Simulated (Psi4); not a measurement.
## CO₂: property calculation

CO₂, SMILES O=C=O, computed with BP86/def2-TZVPD, RKS (Psi4 1.11).

The geometry comes from this level: GFN2-xTB.

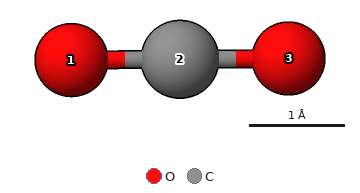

Fig. 1: The structure (ball-and-stick view, seen at a tilt; atoms are numbered from 1 in the order of the input). Bond lengths as drawn: C–O 1.14 Å.

Summary

| quantity | value |
| --- | --- |
| outcome | converged |
| total energy | −188.674208 hartree |
| basis functions | 117 |
| HOMO | −9.19 eV |
| LUMO | −0.71 eV |
| dipole moment | 0.00 D |
| hardware | 1 thread of AMD EPYC (Zen 3), 24 GiB of memory available, shared host |
| wall time | 10 s |
| peak memory | 0.67 GiB |

The input (job.py)
```python
import psi4

psi4.set_memory('1600 MB')
psi4.set_num_threads(1)
psi4.set_output_file('run.log', False)

m = psi4.geometry("""
0 1
O      0.69422869    -2.03994045     0.16480302
C      0.00032125     0.00017008     0.00018897
O     -0.69454994     2.03977038    -0.16497309
units au
symmetry c1
""")

psi4.set_options({
    'basis': 'def2-TZVPD',
    'puream': True,
    'scf_type': 'pk',
    'dft_radial_points': 99,
    'dft_spherical_points': 590,
})

e_tot, wfn = psi4.energy('bp86', return_wfn=True)
psi4.oeprop(wfn, 'DIPOLE', 'QUADRUPOLE', 'MULLIKEN_CHARGES', 'LOWDIN_CHARGES')
print(f'total energy {e_tot:.8f} hartree = {e_tot * 27.211386:.5f} eV')
```

Run as:
```bash
python job.py
```

What the program printed
```
cheurer,

    h
    h
    h

    -----------------------------------------------------------------------

    Memory:     1.5 GiB
    Threads:    1
                ecpint, einsums, f̶o̶r̶t̶e̶, gauxc, gcp, g̶d̶m̶a̶, geometric, g̶p̶u̶_̶d̶f̶c̶c̶,
                i̶n̶t̶e̶g̶r̶a̶t̶o̶r̶x̶x̶, i̶p̶i̶, libefp, m̶d̶i̶, m̶p̶2̶d̶, m̶r̶c̶c̶, ooo,
                o̶p̶e̶n̶f̶e̶r̶m̶i̶o̶n̶p̶s̶i̶4̶, pcmsolver, p̶s̶i̶4̶f̶o̶c̶k̶c̶i̶, p̶s̶i̶x̶a̶s̶,
                p̶y̶e̶i̶n̶s̶u̶m̶s̶, r̶e̶s̶p̶, s̶i̶m̶i̶n̶t̶, s̶n̶s̶m̶p̶2̶,
                v̶2̶r̶d̶m̶_̶c̶a̶s̶s̶c̶f̶

   => Loading Basis Set <=

    Name: DEF2-TZVPD
    Role: ORBITAL
    Keyword: BASIS

         ---------------------------------------------------------
                                   SCF
                              RKS Reference
                        1 Threads,   1525 MiB Core
         ---------------------------------------------------------

  ==> Geometry <==

    Molecular point group: c1
    Full point group: Cs

    Geometry (in Bohr), charge = 0, multiplicity = 1:

       Center              X                  Y                   Z               Mass
    ------------   -----------------  -----------------  -----------------  -----------------
         O            0.692260445255    -2.047248622569     0.000000000000    15.994914619570
         C            0.000402807271     0.000186188145     0.000000000000    12.000000000000
         O           -0.692562646759     2.047108937063    -0.000000000000    15.994914619570

  Running in c1 symmetry.

  Rotational constants: A = 18739110.25063  B =      0.40293  C =      0.40293 [cm^-1]
  Rotational constants: A = 561784392276.89490  B =  12079.56476  C =  12079.56450 [MHz]
  Nuclear repulsion =   59.228958280880633

  Charge       = 0
  Multiplicity = 1
  Electrons    = 22
  Nalpha       = 11
  Nbeta        = 11

  ==> Algorithm <==

  SCF Algorithm Type is PK.
  DIIS enabled.
  MOM disabled.
  Fractional occupation disabled.
  Guess Type is SAD.
  Energy threshold   = 1.00e-06
  Density threshold  = 1.00e-06
  Integral threshold = 1.00e-12

  ==> Primary Basis <==

  Basis Set: DEF2-TZVPD
    Blend: DEF2-TZVPD
    Number of shells: 41
    Number of basis functions: 117
    Number of Cartesian functions: 135
    Spherical Harmonics?: true
    Max angular momentum: 3

  ==> DFT Potential <==

   => LibXC <=

    Version 7.1.2

   => Composite Functional: BP86 <=

    BP86 GGA Exchange-Correlation Functional

    Deriv               =              1
    GGA                 =           TRUE
    Meta                =          FALSE

    Exchange Hybrid     =          FALSE
    MP2 Hybrid          =          FALSE

   => Exchange Functionals <=

    1.0000     XC_GGA_X_B88

   => Correlation Functionals <=

    1.0000     XC_GGA_C_P86

   => LibXC Density Thresholds  <==

    XC_GGA_C_P86:  1.00E-15
    XC_GGA_X_B88:  1.00E-15

   => Molecular Quadrature <=

    Radial Scheme          =       TREUTLER
    Pruning Scheme         =           NONE
    Nuclear Scheme         =       TREUTLER

    Blocking Scheme        =         OCTREE
    BS radius alpha        =              1
    Pruning alpha          =              1
    Radial Points          =             99
    Spherical Points       =            590
    Total Points           =         171586
    Total Blocks           =           1316
    Max Points             =            256
    Max Functions          =            115
    Weights Tolerance      =       1.00E-15

  ==> Integral Setup <==

  Using in-core PK algorithm.
   Calculation information:
      Number of atoms:                   3
      Number of AO shells:              41
      Number of primitives:             68
      Number of atomic orbitals:       135
      Number of basis functions:       117

      Integral cutoff                 1.00e-12
      Number of threads:                 1

  Performing in-core PK
  Using 47658312 doubles for integral storage.
  We computed 360270 shell quartets total.
  Whereas there are 371091 unique shell quartets.

  ==> DiskJK: Disk-Based J/K Matrices <==

    J tasked:                  Yes
    K tasked:                   No
    wK tasked:                  No
    Memory [MiB]:             1029
    Schwarz Cutoff:          1E-12

  Cached 20.1% of DFT collocation blocks in 0.103 [GiB].

  Minimum eigenvalue in the overlap matrix is 9.2945108943E-05.
  Reciprocal condition number of the overlap matrix is 1.2457275719E-05.
    Using symmetric orthogonalization.

  ==> Pre-Iterations <==

  SCF Guess: Superposition of Atomic Densities via on-the-fly atomic UHF (no occupation information).

   -------------------------
    Irrep   Nso     Nmo
   -------------------------
     A        117     117
   -------------------------
    Total     117     117
   -------------------------

  ==> Iterations <==

                        Total Energy        Delta E     RMS |[F,P]|

   @RKS iter SAD:  -188.35451210754329   -1.88355e+02   0.00000e+00
   @RKS iter   1:  -188.49337200688379   -1.38860e-01   6.37753e-03 DIIS/ADIIS
   @RKS iter   2:  -188.19412419236789    2.99248e-01   1.00905e-02 DIIS/ADIIS
   @RKS iter   3:  -188.65682596798618   -4.62702e-01   1.79313e-03 DIIS/ADIIS
   @RKS iter   4:  -188.67393570258980   -1.71097e-02   2.11668e-04 DIIS/ADIIS
   @RKS iter   5:  -188.67420679522917   -2.71093e-04   1.64067e-05 DIIS
   @RKS iter   6:  -188.67420773863731   -9.43408e-07   7.32588e-06 DIIS
   @RKS iter   7:  -188.67420783374752   -9.51102e-08   6.20404e-06 DIIS
   @RKS iter   8:  -188.67420802655917   -1.92812e-07   1.47261e-07 DIIS
  Energy and wave function converged.

  ==> Post-Iterations <==

   Electrons on quadrature grid:
      Ntotal   =   22.0000000313 ; deviation = 3.135e-08

    Orbital Energies [Eh]
    ---------------------

    Doubly Occupied:

       1A    -18.847322     2A    -18.847302     3A    -10.066261
       4A     -1.083870     5A     -1.047432     6A     -0.506473
       7A     -0.477851     8A     -0.477851     9A     -0.469772
      10A     -0.337562    11A     -0.337562

    Virtual:

      12A     -0.025968    13A     -0.002410    14A     -0.002410
      15A      0.049413    16A      0.053240    17A      0.053240
      18A      0.073757    19A      0.097232    20A      0.097232
      21A      0.113618    22A      0.176893    23A      0.176893
      24A      0.184110    25A      0.250906    26A      0.285951
      27A      0.285951    28A      0.324897    29A      0.332193
      30A      0.332193    31A      0.360635    32A      0.393800
      33A      0.393800    34A      0.454526    35A      0.454527
      36A      0.465854    37A      0.504076    38A      0.504076
      39A      0.517731    40A      0.517731    41A      0.525442
      42A      0.647808    43A      0.771234    44A      0.799141
      45A      0.799591    46A      0.799591    47A      0.828735
      48A      0.828735    49A      0.851991    50A      0.851991
      51A      0.911721    52A      1.038322    53A      1.119702
      54A      1.122204    55A      1.122205    56A      1.540256
      57A      1.540256    58A      1.543280    59A      1.543280
      60A      1.724080    61A      1.725190    62A      1.741645
      63A      1.741645    64A      1.843587    65A      1.843587
      66A      1.971571    67A      2.252382    68A      2.318078
      69A      2.318078    70A      2.468364    71A      2.502186
      72A      2.502186    73A      2.733323    74A      2.733324
      75A      2.838462    76A      2.838462    77A      2.849842
      78A      2.849842    79A      2.904352    80A      2.904352
      81A      3.087064    82A      3.197919    83A      3.339608
      84A      3.339609    85A      3.555756    86A      3.637056
      87A      3.753115    88A      3.753117    89A      4.840143
      90A      4.941270    91A      4.941270    92A      5.018141
      93A      5.018141    94A      5.084491    95A      5.104046
      96A      5.104046    97A      5.737546    98A      5.737546
      99A      5.976647   100A      6.084484   101A      6.084485
     102A      6.262330   103A      6.262330   104A      6.289836
     105A      6.289836   106A      6.321337   107A      6.321338
     108A      6.705477   109A      6.705479   110A      6.819930
     111A      6.999849   112A      6.999849   113A      7.384948
     114A      7.698286   115A     24.114327   116A     43.636620
     117A     43.912270

    Final Occupation by Irrep:
              A
    DOCC [    11 ]
    NA   [    11 ]
    NB   [    11 ]

  @RKS Final Energy:  -188.67420802655917

   => Energetics <=

    Nuclear Repulsion Energy =             59.2289582808806330
    One-Electron Energy =                -374.6041324978735929
    Two-Electron Energy =                 149.3129173920656001
    DFT Exchange-Correlation Energy =     -22.6119512016318147
    Empirical Dispersion Energy =           0.0000000000000000
    VV10 Nonlocal Energy =                  0.0000000000000000
    Total Energy =                       -188.6742080265591710

Computation Completed

Properties will be evaluated at   0.000000,   0.000000,   0.000000 [a0]

Properties computed using the SCF density matrix

 Multipole Moments:

 ------------------------------------------------------------------------------------
     Multipole            Electronic (a.u.)      Nuclear  (a.u.)        Total (a.u.)
 ------------------------------------------------------------------------------------

 L = 1.  Multiply by 2.5417464519 to convert [e a0] to [Debye]
 Dipole X            :          0.0002165           -0.0000008            0.0002157
 Dipole Y            :          0.0002319           -0.0000004            0.0002316
 Dipole Z            :          0.0000000           -0.0000000            0.0000000
 Magnitude           :                                                    0.0003165

 ------------------------------------------------------------------------------------

	total time  =          9 seconds =       0.15 minutes

Properties will be evaluated at   0.000000,   0.000000,   0.000000 [a0]
OEProp: No title given, name of density matrix used for the following properties is 'SCF density'

 Multipole Moments:

 ------------------------------------------------------------------------------------
     Multipole            Electronic (a.u.)      Nuclear  (a.u.)        Total (a.u.)
 ------------------------------------------------------------------------------------

 L = 1.  Multiply by 2.5417464519 to convert [e a0] to [Debye]
 Dipole X            :          0.0002165           -0.0000008            0.0002157
 Dipole Y            :          0.0002319           -0.0000004            0.0002316
 Dipole Z            :          0.0000000           -0.0000000            0.0000000
 Magnitude           :                                                    0.0003165

 L = 2.  Multiply by 1.3450342976 to convert [e a0^2] to [Debye ang]
 Quadrupole XX       :        -18.9715406            7.6709413          -11.3005993
 Quadrupole XY       :         23.6296800          -22.6798430            0.9498370
 Quadrupole XZ       :          0.0000000            0.0000000            0.0000000
 Quadrupole YY       :        -80.8426749           67.0550556          -13.7876193
 Quadrupole YZ       :         -0.0000000           -0.0000000           -0.0000000
 Quadrupole ZZ       :        -10.9793388            0.0000000          -10.9793388
 Traceless XX        :         17.9596442          -17.2377243            0.7219199
 Traceless YY        :        -43.9114901           42.1463900           -1.7651002
 Traceless ZZ        :         25.9518459          -24.9086656            1.0431803

 ------------------------------------------------------------------------------------
  Mulliken Charges: (a.u.)
   Center  Symbol    Alpha    Beta     Spin     Total
       1     O     4.13774  4.13774  0.00000 -0.27548
       2     C     2.72459  2.72459  0.00000  0.55082
       3     O     4.13767  4.13767  0.00000 -0.27534

   Total alpha = 11.00000, Total beta = 11.00000, Total charge =  0.00000

  Lowdin Charges: (a.u.)
   Center  Symbol    Alpha    Beta     Spin     Total
       1     O     3.88380  3.88380  0.00000  0.23241
       2     C     3.23245  3.23245  0.00000 -0.46489
       3     O     3.88376  3.88376  0.00000  0.23248

  Total alpha = 11.00000, Total beta = 11.00000, Total charge =  0.00000
```

Standard output
```
total energy -188.67420803 hartree = -5134.08670 eV
```

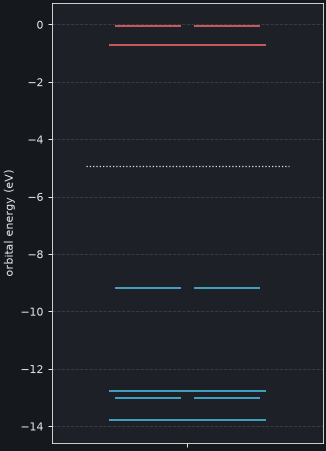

Fig. 2: Orbital energies near the frontier; the dotted line parts filled from empty levels, and levels within 0.02 eV of each other stand side by side. Highest filled −9.19 eV, lowest empty −0.71 eV, 8.48 eV apart.

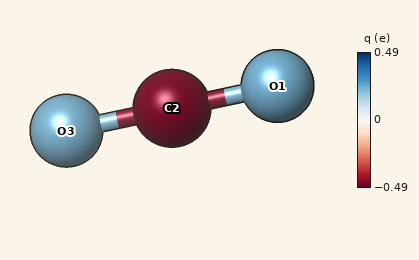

Fig. 3: Löwdin charges, as the colour of each atom (ball-and-stick view, seen at an oblique angle; atoms are numbered from 1 in the order of the input). By element: O +0.23 and C −0.46 e.
